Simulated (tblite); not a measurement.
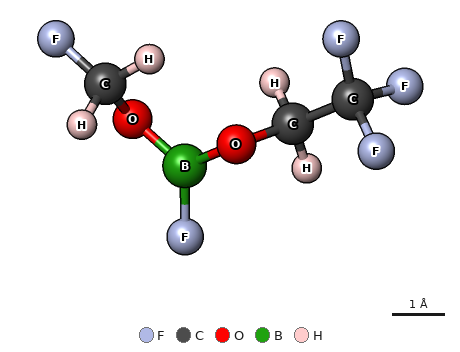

C₃H₄BF₅O₂, before the relaxation. A ball-and-stick model, seen at a tilt.

Method: GFN2-xTB geometry optimisation, gas phase (tblite).

```xyz
15

F    -3.3477    1.3766   -1.1176
C    -2.4026    0.8393   -0.2982
O    -2.0288   -0.4408   -0.7280
B    -1.0282   -0.9751    0.1535
F    -1.1536   -2.3619    0.6369
O     0.0990   -0.1450    0.6004
C     1.1383   -0.4419   -0.2886
C     2.4126    0.3082   -0.0152
F     2.8941    0.0143    1.2653
F     2.3230    1.6523   -0.2486
F     3.3375   -0.1994   -0.9378
H    -1.4677    1.4302   -0.2534
H    -2.8361    0.6936    0.7365
H     0.7633   -0.2099   -1.3090
H     1.2924   -1.5325   -0.2294
```

Predict the outcome.

The atom that moves furthest after the best rigid fit is O3 (1.28 Å). By element the largest moves are O 1.28 Å, H 0.96 Å, F 0.86 Å, C 0.62 Å, B 0.22 Å. Near-neighbour distances that change, for instance: B4–F5 1.474 → 1.331 Å, B4–O6 1.469 → 1.349 Å, O3–B4 1.437 → 1.346 Å, C8–F11 1.402 → 1.339 Å. Bond angles that change, for instance: B4–O6–C7 104.9° → 123.7°, C2–O3–B4 109.7° → 123.4°, F1–C2–H12 113.6° → 106.6°. Among other motions, groups turn about C2–O3 by about 115°, B4–O6 by about 90°, O6–C7 by about 75°. After 99 geometry steps the energy has fallen by 214.2 kJ/mol.

History of the run:

| step | E − E(0), kJ/mol |
| --- | --- |
| 0 | 0.00 |
| 1 | -61.22 |
| 2 | -87.67 |
| 3 | -98.88 |
| 4 | -102.96 |
| 5 | -109.52 |
| 6 | -113.56 |
| 7 | -123.41 |
| 8 | -132.18 |
| 9 | -142.16 |
| 10 | -151.36 |
| 15 | -177.72 |
| 19 | -186.47 |
| 24 | -193.68 |
| 29 | -199.96 |
| 33 | -203.21 |
| 38 | -208.36 |
| 43 | -208.92 |
| 47 | -209.33 |
| 52 | -210.03 |
| 57 | -210.78 |
| 62 | -212.29 |
| 66 | -213.38 |
| 71 | -213.61 |
| 76 | -213.68 |
| 80 | -213.76 |
| 85 | -213.83 |
| 90 | -213.99 |
| 94 | -214.18 |
| 99 | -214.21 |

The structure at the end:

```xyz
15

F    -2.6920    0.9169   -1.2408
C    -2.5675    0.8995    0.1162
O    -2.0953   -0.3270    0.5465
B    -0.8894   -0.8172    0.2054
F    -0.5857   -2.0286    0.6665
O    -0.0171   -0.1399   -0.5688
C     1.2737   -0.5977   -0.8698
C     2.2870    0.1646   -0.0122
F     2.0365    0.0375    1.2947
F     2.2970    1.4733   -0.2793
F     3.5307   -0.2865   -0.2215
H    -1.8854    1.7202    0.3798
H    -3.5702    1.0421    0.5376
H     1.4832   -0.3816   -1.9222
H     1.3900   -1.6677   -0.6652
```

After the run, drawn alike:

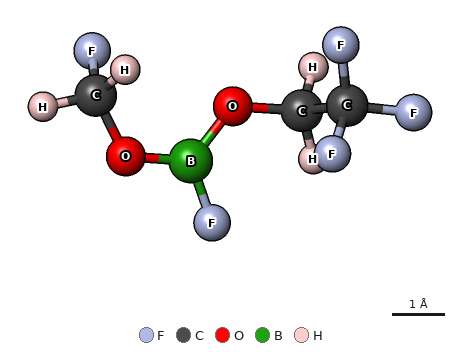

Timing: the GFN2-xTB geometry optimisation behind this (15 atoms in its input) needed 1.1 s on 2 threads of Intel Xeon Platinum 8259CL, with a peak memory of 0.18 GiB. The host was shared with other jobs.
